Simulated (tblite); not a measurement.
## C$_{5}$H$_{7}$FOS: geometry relaxation (part 1 of 2)

The run: geometry relaxation of C$_{5}$H$_{7}$FOS. Method and program: GFN2-xTB geometry optimisation, gas phase (tblite 0.8.0).

It belongs to a series of runs on one base structure; here: H on C replaced by OCH3.

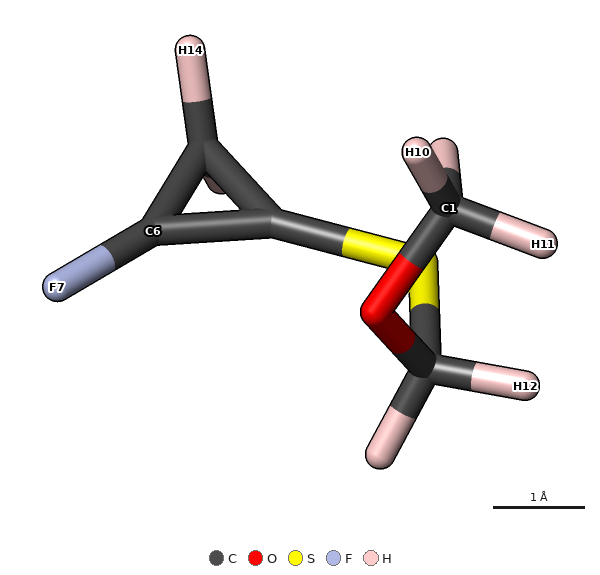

The starting structure (stick view, seen at a tilt; atoms are numbered from 1 in the order of the input). Bond lengths as drawn: C–C 1.33 to 1.51 Å, C–F 1.38 Å, C–H 1.10 to 1.13 Å, C–O 1.40 to 1.42 Å and C–S 1.78 to 1.79 Å.

### The input
```
{"job": {"kind": "relax", "xc": "GFN2-xTB", "basis": "xTB"}, "charge": 0, "multiplicity": 1}
C     -2.167400     0.147200     0.878300
O     -1.752400     0.747900    -0.336900
C     -1.336200    -0.322200    -1.137800
S     -0.017700    -1.160600    -0.294000
C      1.476700    -0.191000    -0.100900
C      2.217200     0.899900    -0.267000
F      2.188400     2.176800    -0.798400
C      2.881900    -0.216300     0.447500
H     -1.270000    -0.396100     1.267700
H     -2.483700     0.875700     1.635500
H     -2.956800    -0.580700     0.595900
H     -2.235400    -1.010700    -1.195100
H     -1.073900     0.037100    -2.143100
H      3.029900    -0.050300     1.524500
H      3.495000    -0.948700    -0.098300
```

The first line tells a small driver script what to run in tblite; the rest is the geometry in Å.

Hardware: 1 CPU thread, shared host.

Launched with:
```bash
OMP_NUM_THREADS=1 python <driver script> task.json out
```

### The program's output
```
step      E/eV     max force
  0    -712.02351    2.989
  1    -712.35750    1.800
  2    -712.58102    1.167
  3    -712.65743    1.061
  4    -712.72426    1.432
  5    -712.79095    0.895
  6    -712.85992    0.531
  7    -712.88580    0.475
  8    -712.91933    0.561
  9    -712.94351    0.501
 10    -712.96550    0.406
 11    -712.98142    0.325
 12    -712.99260    0.241
 13    -712.99991    0.252
 14    -713.00746    0.248
 15    -713.01451    0.224
 16    -713.01942    0.154
 17    -713.02230    0.137
 18    -713.02448    0.111
 19    -713.02684    0.174
 20    -713.02953    0.177
 21    -713.03237    0.136
 22    -713.03546    0.153
 23    -713.03891    0.207
 24    -713.04230    0.206
 25    -713.04518    0.151
 26    -713.04760    0.133
 27    -713.04996    0.131
 28    -713.05231    0.145
 29    -713.05418    0.104
 30    -713.05563    0.117
 31    -713.05721    0.124
 32    -713.05901    0.132
 33    -713.06096    0.149
 34    -713.06303    0.106
 35    -713.06486    0.105
 36    -713.06604    0.073
 37    -713.06669    0.054
 38    -713.06708    0.040
 39    -713.06740    0.048
 40    -713.06769    0.046
 41    -713.06792    0.038
 42    -713.06810    0.037
 43    -713.06831    0.045
 44    -713.06861    0.055
 45    -713.06901    0.060
 46    -713.06938    0.049
 47    -713.06967    0.037
 48    -713.06991    0.048
 49    -713.07021    0.053
 50    -713.07053    0.054
 51    -713.07078    0.034
 52    -713.07092    0.029
 53    -713.07101    0.023
 54    -713.07111    0.024
 55    -713.07126    0.037
 56    -713.07144    0.036
 57    -713.07163    0.039
 58    -713.07181    0.035
 59    -713.07197    0.033
 60    -713.07212    0.031
 61    -713.07227    0.039
 62    -713.07239    0.039
 63    -713.07251    0.030
 64    -713.07264    0.033
 65    -713.07280    0.030
 66    -713.07297    0.033
 67    -713.07316    0.037
 68    -713.07337    0.044
 69    -713.07367    0.046
 70    -713.07408    0.049
 71    -713.07445    0.048
 72    -713.07466    0.032
 73    -713.07478    0.021
 74    -713.07484    0.024
 75    -713.07491    0.033
 76    -713.07499    0.026
 77    -713.07509    0.013
 78    -713.07511    0.013
 79    -713.07514    0.009
```

### Trajectory as extended XYZ (Å, eV, eV/Å), 32 of the 80 frames kept, from step=0 to step=79
```
15
Properties=species:S:1:pos:R:3:forces:R:3 step=0 energy=-712.02351
C    -2.1674    0.1472    0.8783    0.0930   0.0680   0.2860
O    -1.7524    0.7479   -0.3369   -0.1270  -0.1130   0.0670
C    -1.3362   -0.3222   -1.1378   -1.2270   1.4010  -0.3140
S    -0.0177   -1.1606   -0.2940    2.6650  -1.3540  -0.0260
C     1.4767   -0.1910   -0.1009   -1.1370   1.5130  -0.6900
C     2.2172    0.8999   -0.2670   -1.8600   0.2780  -1.1730
F     2.1884    2.1768   -0.7984    0.4540  -1.8640   0.8090
C     2.8819   -0.2163    0.4475    0.1970  -0.4340   0.2590
H    -1.2700   -0.3961    1.2677   -1.0010   0.2970   0.3480
H    -2.4837    0.8757    1.6355   -0.0660  -0.0750  -0.6240
H    -2.9568   -0.5807    0.5959    0.0710   0.3000   0.7300
H    -2.2354   -1.0107   -1.1951    1.1870  -0.0700  -0.2110
H    -1.0739    0.0371   -2.1431    0.0960  -0.0270   0.3670
H     3.0299   -0.0503    1.5245    0.2180  -0.5920  -0.4310
H     3.4950   -0.9487   -0.0983    0.4380   0.6720   0.6010
15
Properties=species:S:1:pos:R:3:forces:R:3 step=3 energy=-712.65743
C    -2.1709    0.1522    0.8846   -0.1270   0.1160   0.0430
O    -1.7597    0.7501   -0.3268    0.0660   0.0110   0.1080
C    -1.3692   -0.2686   -1.1360    0.6260  -0.2950   0.1420
S     0.1050   -1.2271   -0.3211   -0.5640  -0.4130  -0.6880
C     1.4058   -0.1552   -0.1204    0.4100   0.2000   0.1630
C     2.1564    0.8915   -0.3108   -0.1510  -1.0380   0.1590
F     2.2175    2.1119   -0.7689    0.2470   0.7140  -0.2340
C     2.8488   -0.2090    0.4336   -0.4360   0.1360  -0.1920
H    -1.3189   -0.3866    1.2966   -0.0400  -0.1020   0.3370
H    -2.4937    0.8849    1.6037   -0.2140   0.4080  -0.0420
H    -2.9582   -0.5652    0.6456   -0.2660  -0.0420   0.3430
H    -2.1673   -1.0236   -1.2098    0.3580  -0.2510  -0.0830
H    -1.0643    0.0457   -2.1276    0.1590   0.3060   0.0600
H     3.0399   -0.0869    1.5010   -0.1410  -0.1750  -0.1890
H     3.5243   -0.9061   -0.0657    0.0730   0.4260   0.0720
15
Properties=species:S:1:pos:R:3:forces:R:3 step=5 energy=-712.79095
C    -2.1809    0.1615    0.8911   -0.0480  -0.0380   0.2890
O    -1.7578    0.7501   -0.3156    0.2510  -0.4190  -0.0260
C    -1.3427   -0.2655   -1.1267    0.4260  -0.4120  -0.0120
S     0.1250   -1.2770   -0.3772   -0.7550   0.0860  -0.4720
C     1.3733   -0.1601   -0.1154    0.4380  -0.0520   0.0060
C     2.1386    0.8694   -0.3329   -0.1390   0.2590  -0.1940
F     2.2448    2.1158   -0.7664    0.0290  -0.0480   0.0280
C     2.8155   -0.2035    0.4212    0.1360  -0.2100   0.1380
H    -1.3427   -0.3886    1.3310   -0.0480   0.0470   0.2020
H    -2.5119    0.9154    1.5870   -0.1300   0.3320  -0.0030
H    -2.9760   -0.5608    0.6891   -0.2210   0.0270   0.1110
H    -2.1148   -1.0452   -1.2215    0.1720  -0.0800  -0.0370
H    -1.0495    0.0694   -2.1165    0.1750   0.2940   0.0940
H     3.0339   -0.1132    1.4787   -0.2910   0.1010   0.1660
H     3.5409   -0.8599   -0.0479    0.0060   0.1120  -0.2900
15
Properties=species:S:1:pos:R:3:forces:R:3 step=8 energy=-712.91933
C    -2.1969    0.1645    0.9237   -0.0040  -0.0400   0.0050
O    -1.7298    0.7021   -0.2979    0.0310  -0.0220   0.1440
C    -1.2867   -0.2977   -1.1272   -0.2570   0.1080  -0.0910
S     0.0996   -1.3018   -0.4649    0.5060  -0.0500   0.2360
C     1.3721   -0.1859   -0.1276    0.0540  -0.1230  -0.3490
C     2.1112    0.8632   -0.3591    0.0730  -0.0680   0.2280
F     2.2682    2.1134   -0.7623   -0.1670  -0.1200   0.0030
C     2.7986   -0.2093    0.4178    0.0890   0.0680  -0.0290
H    -1.3729   -0.3825    1.3914   -0.0750   0.0490   0.2940
H    -2.5382    0.9753    1.5649    0.0890  -0.0080  -0.1610
H    -3.0133   -0.5471    0.7419   -0.0540   0.1090   0.0290
H    -2.0522   -1.0755   -1.2431   -0.1020  -0.0830  -0.2300
H    -1.0154    0.1229   -2.0931    0.0900   0.1140   0.0320
H     2.9922   -0.1232    1.4823   -0.2330   0.0930   0.0320
H     3.5589   -0.8104   -0.0688   -0.0400  -0.0280  -0.1410
15
Properties=species:S:1:pos:R:3:forces:R:3 step=10 energy=-712.96550
C    -2.2047    0.1612    0.9427    0.0400   0.0170  -0.0610
O    -1.7111    0.6703   -0.2783   -0.0500   0.2060  -0.0070
C    -1.2795   -0.3066   -1.1358   -0.0440   0.0350   0.1020
S     0.1255   -1.3133   -0.4900    0.0710  -0.3730   0.1300
C     1.3798   -0.2063   -0.1645    0.1350  -0.1440  -0.1040
C     2.0991    0.8554   -0.3543    0.3110   0.2370   0.1100
F     2.2653    2.0995   -0.7589   -0.1890   0.1140  -0.0750
C     2.7989   -0.2074    0.4140    0.0400  -0.0480   0.0060
H    -1.3957   -0.3735    1.4449   -0.0600  -0.0300   0.2720
H    -2.5438    1.0049    1.5409    0.0890  -0.0280  -0.0740
H    -3.0358   -0.5301    0.7697   -0.0490  -0.0060  -0.0060
H    -2.0290   -1.0953   -1.2727   -0.1360   0.0120  -0.2420
H    -0.9906    0.1587   -2.0770    0.0020   0.0050   0.0220
H     2.9514   -0.1191    1.4910   -0.0960  -0.0450  -0.2210
H     3.5659   -0.7905   -0.0936   -0.0650   0.0470   0.1470
15
Properties=species:S:1:pos:R:3:forces:R:3 step=13 energy=-712.99991
C    -2.2075    0.1597    0.9549   -0.0120   0.0210   0.0240
O    -1.6982    0.6550   -0.2644    0.0370  -0.0970  -0.0110
C    -1.2738   -0.3147   -1.1347    0.1140  -0.0890   0.0420
S     0.1468   -1.3491   -0.4988   -0.1040   0.0740   0.0020
C     1.4053   -0.2272   -0.2083    0.0190   0.0530  -0.0860
C     2.1062    0.8611   -0.3413   -0.1440  -0.0080  -0.1160
F     2.2427    2.1034   -0.7644   -0.1230   0.0960  -0.0340
C     2.8021   -0.2095    0.4097   -0.0250   0.0130  -0.0590
H    -1.4230   -0.3673    1.5112   -0.0950   0.0070   0.0060
H    -2.5401    1.0271    1.5168    0.0040   0.0360   0.0570
H    -3.0555   -0.5159    0.7899    0.0630  -0.0040  -0.0310
H    -2.0225   -1.1025   -1.3193   -0.0150   0.1930  -0.0660
H    -0.9706    0.1841   -2.0577    0.0240  -0.1110   0.0740
H     2.9117   -0.1219    1.4834    0.0670  -0.1360   0.0410
H     3.5719   -0.7743   -0.0989    0.1900  -0.0470   0.1580
15
Properties=species:S:1:pos:R:3:forces:R:3 step=15 energy=-713.01451
C    -2.2089    0.1618    0.9600   -0.0480   0.0160   0.0560
O    -1.6913    0.6462   -0.2602    0.0940  -0.0900   0.0990
C    -1.2624   -0.3242   -1.1284    0.0010  -0.0090  -0.0430
S     0.1469   -1.3636   -0.4995    0.0510   0.2140   0.0270
C     1.4165   -0.2338   -0.2327   -0.0830   0.0050  -0.0720
C     2.1029    0.8680   -0.3459   -0.1500  -0.1280  -0.1070
F     2.2200    2.1156   -0.7709   -0.1000  -0.0790   0.0340
C     2.8017   -0.2099    0.4030    0.0090   0.0810  -0.0580
H    -1.4423   -0.3654    1.5403   -0.0190   0.0120  -0.0760
H    -2.5370    1.0376    1.5121   -0.0360   0.0300   0.0410
H    -3.0578   -0.5117    0.7944    0.0280   0.0080  -0.0310
H    -2.0240   -1.0878   -1.3463   -0.0220   0.0570   0.0340
H    -0.9609    0.1829   -2.0441    0.1300  -0.0470  -0.0150
H     2.9022   -0.1370    1.4785    0.0070  -0.0710   0.0720
H     3.5900   -0.7707   -0.0823    0.1360   0.0010   0.0410
15
Properties=species:S:1:pos:R:3:forces:R:3 step=18 energy=-713.02448
C    -2.2145    0.1645    0.9704    0.0070  -0.0020  -0.0150
O    -1.6750    0.6329   -0.2466    0.0510   0.0970   0.0190
C    -1.2529   -0.3304   -1.1272   -0.0230   0.0710   0.0090
S     0.1512   -1.3650   -0.5025   -0.0370  -0.0990   0.0170
C     1.4201   -0.2437   -0.2576    0.0360  -0.0730   0.0410
C     2.0914    0.8644   -0.3590    0.0720  -0.0150  -0.0180
F     2.1934    2.1159   -0.7722   -0.0860  -0.0220   0.0060
C     2.8022   -0.2051    0.3942    0.0100  -0.0200   0.0130
H    -1.4600   -0.3629    1.5622    0.0320  -0.0210  -0.0170
H    -2.5399    1.0514    1.5089   -0.0360  -0.0250   0.0090
H    -3.0621   -0.5065    0.7988   -0.0330   0.0050  -0.0290
H    -2.0234   -1.0764   -1.3653   -0.0160  -0.0140   0.0640
H    -0.9373    0.1833   -2.0341    0.0960   0.0050  -0.0180
H     2.8893   -0.1536    1.4767   -0.0530   0.0240  -0.0600
H     3.6130   -0.7607   -0.0687   -0.0200   0.0880  -0.0210
15
Properties=species:S:1:pos:R:3:forces:R:3 step=20 energy=-713.02953
C    -2.2169    0.1656    0.9742    0.0470   0.0040  -0.0630
O    -1.6607    0.6352   -0.2367   -0.0200   0.0840  -0.0680
C    -1.2521   -0.3258   -1.1270    0.0650   0.0180   0.0660
S     0.1505   -1.3693   -0.4992   -0.0730  -0.1610  -0.0050
C     1.4248   -0.2544   -0.2663    0.0340  -0.0650   0.0310
C     2.0900    0.8570   -0.3680    0.0060   0.0240  -0.0100
F     2.1695    2.1121   -0.7715   -0.0520   0.0330  -0.0130
C     2.8043   -0.2030    0.3904   -0.0090  -0.0730   0.0190
H    -1.4642   -0.3636    1.5669   -0.0030  -0.0240   0.0120
H    -2.5450    1.0542    1.5099   -0.0170  -0.0530   0.0020
H    -3.0657   -0.5036    0.7954    0.0070   0.0300  -0.0380
H    -2.0270   -1.0705   -1.3656    0.0400   0.0720   0.0640
H    -0.9146    0.1819   -2.0322   -0.0090   0.0060   0.0570
H     2.8788   -0.1592    1.4722   -0.0280   0.0650   0.0090
H     3.6238   -0.7487   -0.0644    0.0120   0.0410  -0.0610
15
Properties=species:S:1:pos:R:3:forces:R:3 step=23 energy=-713.03891
C    -2.2142    0.1698    0.9698    0.0120   0.0220  -0.0150
O    -1.6389    0.6540   -0.2285   -0.0260  -0.0610  -0.0070
C    -1.2407   -0.3137   -1.1164    0.1010  -0.0560   0.0480
S     0.1403   -1.3926   -0.4884    0.0730   0.0500   0.0110
C     1.4341   -0.2821   -0.2757   -0.0410  -0.0240  -0.0540
C     2.0832    0.8415   -0.3867   -0.1830  -0.0830   0.0480
F     2.1156    2.1073   -0.7715   -0.0060  -0.0800   0.0120
C     2.8068   -0.2067    0.3847   -0.0230   0.0270  -0.0240
H    -1.4697   -0.3693    1.5673   -0.0420   0.0100  -0.0260
H    -2.5562    1.0469    1.5158    0.0320  -0.0200  -0.0090
H    -3.0660   -0.4948    0.7769    0.0770   0.0420  -0.0800
H    -2.0310   -1.0439   -1.3510    0.0560   0.0880   0.0160
H    -0.8760    0.1753   -2.0217   -0.0770   0.0400   0.0830
H     2.8612   -0.1597    1.4663    0.0370   0.0770   0.0490
H     3.6469   -0.7238   -0.0629    0.0100  -0.0320  -0.0510
15
Properties=species:S:1:pos:R:3:forces:R:3 step=25 energy=-713.04518
C    -2.2109    0.1738    0.9656   -0.0310   0.0080   0.0340
O    -1.6266    0.6619   -0.2244    0.0710  -0.0450   0.0800
C    -1.2241   -0.3101   -1.1048    0.0110  -0.0190   0.0030
S     0.1388   -1.4098   -0.4838    0.0430   0.0490   0.0200
C     1.4370   -0.3054   -0.2852   -0.0030  -0.0220  -0.0090
C     2.0663    0.8286   -0.3945   -0.1030  -0.0670   0.0880
F     2.0820    2.0972   -0.7704   -0.0140  -0.0840  -0.0050
C     2.8063   -0.2092    0.3804   -0.0240   0.0810  -0.0280
H    -1.4773   -0.3723    1.5692   -0.0110   0.0090  -0.0340
H    -2.5615    1.0420    1.5170    0.0430   0.0540   0.0040
H    -3.0622   -0.4850    0.7604    0.0330  -0.0170  -0.0930
H    -2.0258   -1.0221   -1.3409    0.0050  -0.0270  -0.0380
H    -0.8572    0.1779   -2.0070   -0.0220   0.0570   0.0120
H     2.8504   -0.1517    1.4654    0.0780   0.0290  -0.0700
H     3.6605   -0.7076   -0.0690   -0.0770  -0.0060   0.0360
15
Properties=species:S:1:pos:R:3:forces:R:3 step=28 energy=-713.05231
C    -2.2117    0.1790    0.9682    0.0110  -0.0100  -0.0010
O    -1.5955    0.6622   -0.2056    0.0970   0.0300   0.0320
C    -1.2025   -0.3088   -1.0917   -0.0600   0.0430  -0.0260
S     0.1407   -1.4324   -0.4791   -0.0980  -0.1060  -0.0140
C     1.4430   -0.3420   -0.3038    0.0030   0.0100   0.0870
C     2.0339    0.8109   -0.3947    0.0170   0.0690   0.0090
F     2.0333    2.0761   -0.7717   -0.0360   0.0490  -0.0630
C     2.8041   -0.2040    0.3716   -0.0020  -0.0290   0.0220
H    -1.4932   -0.3745    1.5798    0.0000  -0.0370   0.0360
H    -2.5630    1.0495    1.5157    0.0180   0.0300  -0.0030
H    -3.0583   -0.4735    0.7322   -0.0190  -0.0170  -0.0340
H    -2.0168   -1.0009   -1.3419    0.0050  -0.0490  -0.0330
H    -0.8304    0.1923   -1.9843    0.0200   0.0150  -0.0140
H     2.8416   -0.1410    1.4550    0.0840  -0.0050  -0.0100
H     3.6704   -0.6847   -0.0717   -0.0400   0.0060   0.0120
15
Properties=species:S:1:pos:R:3:forces:R:3 step=31 energy=-713.05721
C    -2.2097    0.1819    0.9680    0.0440  -0.0130  -0.0070
O    -1.5635    0.6676   -0.1892   -0.0050  -0.0260  -0.0210
C    -1.1946   -0.3021   -1.0856    0.0300  -0.0190  -0.0160
S     0.1308   -1.4542   -0.4754    0.0390   0.0500  -0.0190
C     1.4413   -0.3627   -0.2994   -0.0980   0.0380   0.0660
C     2.0105    0.8026   -0.3931   -0.0070  -0.0060  -0.0130
F     1.9960    2.0656   -0.7811   -0.0400  -0.0130  -0.0440
C     2.8009   -0.2016    0.3682    0.0000  -0.0070   0.0270
H    -1.5021   -0.3823    1.5837   -0.0430  -0.0350   0.0600
H    -2.5609    1.0541    1.5164    0.0080  -0.0490  -0.0330
H    -3.0535   -0.4679    0.7042    0.0190   0.0650   0.0220
H    -2.0119   -0.9901   -1.3418   -0.0240   0.0500  -0.0140
H    -0.8122    0.2013   -1.9728    0.0220  -0.0140  -0.0140
H     2.8533   -0.1331    1.4484    0.0270   0.0030   0.0820
H     3.6712   -0.6712   -0.0723    0.0290  -0.0230  -0.0770
15
Properties=species:S:1:pos:R:3:forces:R:3 step=33 energy=-713.06096
C    -2.2031    0.1808    0.9654    0.0180  -0.0130   0.0070
O    -1.5470    0.6696   -0.1843   -0.0380  -0.0460  -0.0180
C    -1.1927   -0.2989   -1.0863    0.0740  -0.0510  -0.0130
S     0.1238   -1.4612   -0.4757    0.1090   0.1020  -0.0010
C     1.4293   -0.3632   -0.2793   -0.0340   0.0400   0.0580
C     1.9989    0.8015   -0.3882    0.0080  -0.0560   0.0180
F     1.9804    2.0613   -0.7938   -0.0320  -0.0980   0.0030
C     2.7984   -0.2019    0.3720   -0.0020   0.0540  -0.0060
H    -1.5069   -0.3919    1.5870   -0.0350  -0.0200   0.0330
H    -2.5558    1.0510    1.5146    0.0030  -0.0260  -0.0110
H    -3.0477   -0.4616    0.6887    0.0040   0.0520   0.0330
H    -2.0119   -0.9852   -1.3419   -0.0450   0.0890  -0.0120
H    -0.8085    0.2050   -1.9720    0.0310  -0.0230  -0.0280
H     2.8731   -0.1257    1.4533   -0.0200  -0.0070  -0.0230
H     3.6654   -0.6716   -0.0813   -0.0420   0.0040  -0.0400
15
Properties=species:S:1:pos:R:3:forces:R:3 step=36 energy=-713.06604
C    -2.1936    0.1796    0.9658   -0.0320  -0.0020   0.0040
O    -1.5138    0.6656   -0.1707    0.0030  -0.0180   0.0130
C    -1.1746   -0.2986   -1.0847    0.0120   0.0090   0.0020
S     0.1253   -1.4752   -0.4754   -0.0070  -0.0490  -0.0010
C     1.4185   -0.3756   -0.2588    0.0540  -0.0070   0.0460
C     1.9764    0.7908   -0.3848    0.0200   0.0230   0.0100
F     1.9299    2.0409   -0.8116    0.0040   0.0040   0.0040
C     2.7964   -0.1970    0.3719    0.0090   0.0140  -0.0130
H    -1.5273   -0.4073    1.6077   -0.0050   0.0020  -0.0400
H    -2.5509    1.0502    1.5091    0.0210   0.0290   0.0200
H    -3.0434   -0.4421    0.6668   -0.0390  -0.0270   0.0290
H    -2.0134   -0.9582   -1.3494    0.0210   0.0460  -0.0120
H    -0.7808    0.2110   -1.9639    0.0270  -0.0360  -0.0110
H     2.8853   -0.1175    1.4527   -0.0150   0.0000  -0.0600
H     3.6616   -0.6588   -0.0966   -0.0720   0.0110   0.0070
15
Properties=species:S:1:pos:R:3:forces:R:3 step=38 energy=-713.06708
C    -2.1941    0.1801    0.9672   -0.0230   0.0010  -0.0050
O    -1.5027    0.6633   -0.1641    0.0050   0.0030   0.0100
C    -1.1665   -0.2980   -1.0827   -0.0010   0.0110   0.0130
S     0.1268   -1.4841   -0.4762   -0.0070  -0.0310   0.0040
C     1.4194   -0.3832   -0.2555   -0.0070   0.0000  -0.0040
C     1.9690    0.7868   -0.3857   -0.0220   0.0130  -0.0040
F     1.9127    2.0348   -0.8149    0.0080   0.0390  -0.0040
C     2.7959   -0.1943    0.3694    0.0030  -0.0070   0.0050
H    -1.5352   -0.4105    1.6130   -0.0050   0.0010  -0.0360
H    -2.5499    1.0535    1.5084    0.0270   0.0080   0.0080
H    -3.0456   -0.4376    0.6631   -0.0290  -0.0140   0.0230
H    -2.0109   -0.9468   -1.3528    0.0180   0.0090  -0.0160
H    -0.7673    0.2116   -1.9598    0.0250  -0.0250   0.0090
H     2.8836   -0.1165    1.4480    0.0070   0.0170   0.0250
H     3.6604   -0.6510   -0.0992    0.0020  -0.0250  -0.0290
```

Time and hardware: the GFN2-xTB geometry optimisation behind this (15 atoms in its input) took 0.38 s on one thread of Arm Neoverse V2, with a peak memory of 0.18 GiB. The machine was shared with other jobs, which can slow a run.
